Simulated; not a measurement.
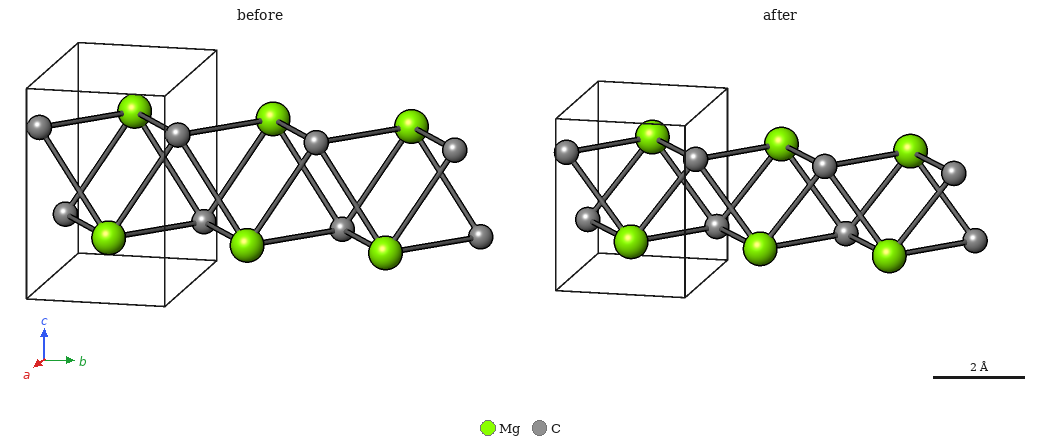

The structure of solid MgC (a generated structure, set up in Pmma) (coarse preliminary run) before (left) and after (right) a relaxation, at one scale.

A ball-and-stick model of the cell of the calculation, repeated 1 × 3 × 1 with one cell outlined, seen slightly off an axis.

Method: DFT PBE, scalar-relativistic, plane waves, PAW.

Input file:
```yaml
crystal:
  lattice:
    - [4.73561528, 0.0, 0.0]
    - [0.0, 3.13820708, 0.0]
    - [0.0, 0.0, 4.74649358]
  atoms:
    - { symbol: Mg, position: [0.75, 0.5, 0.254111] }
    - { symbol: Mg, position: [0.25, 0.5, 0.745889] }
    - { symbol: C, position: [0.25, 0.0, 0.239532] }
    - { symbol: C, position: [0.75, 0.0, 0.760468] }
basis:
  ecutwfc: 420
kpoints:
  mp_grid: { grid: [4, 6, 4] }
hamiltonian:
  xc: pbe
scf:
  occupations: { method: gaussian, width: 0.1 }
  lower_state_search: "off"
output:
  forces: true
  stress: true
  eigenvalues: true
relax:
  adjacent_minimum: "off"
  f_tol: 0.04
  max_steps: 70
  cell: { stress_tol: 0.4 }
```

Run as
```bash
dft run input.yaml --threads 1 --pin off --max-ram 2048MiB --backend cpu --events-out ev --progress --plain --runs-dir out
```

Q: Summarise the run.

A: The energy falls by 636 meV per atom in 10 accepted moves (14 points after the start). The largest force component goes from 0.13 to 0.00094 eV/Å. Pressure: −19.57 GPa at the start and −0.19 GPa at the end. The line search rejected the trial steps at points 9, 10, 12 of the run, counted from 0. At 1 point the geometry stayed and the basis and grid were re-selected for the new cell (energy shift of 1.6 meV per atom at most each time). The largest moves relative to the cell, 0.040 Å, are those of C3 and C4. C4 goes along −c. Largest moves by element: C 0.040 Å, Mg 0.016 Å. The drawn cell changes as follows: a 4.736 → 3.876 Å (−18.2 %), b 3.138 → 2.927 Å (−6.7 %), c 4.746 → 3.877 Å (−18.3 %); the volume changes by −37.7 %. Near-neighbour distances that change, for instance: Mg1–Mg2 3.380 → 2.741 Å, Mg1–Mg2 (another image) 3.325 → 2.741 Å, Mg1–C4 2.870 → 2.429 Å, Mg1–C3 2.841 → 2.428 Å. The space group (tolerance 0.01 Å) goes from Pmma (No. 51) to P4/mmm (No. 123). Cost: 35 s on 1 thread of Intel(R) Xeon(R) Platinum 8259CL CPU @ 2.50GHz (Skylake/Cascade Lake) (shared host), peak memory 0.41 GiB.
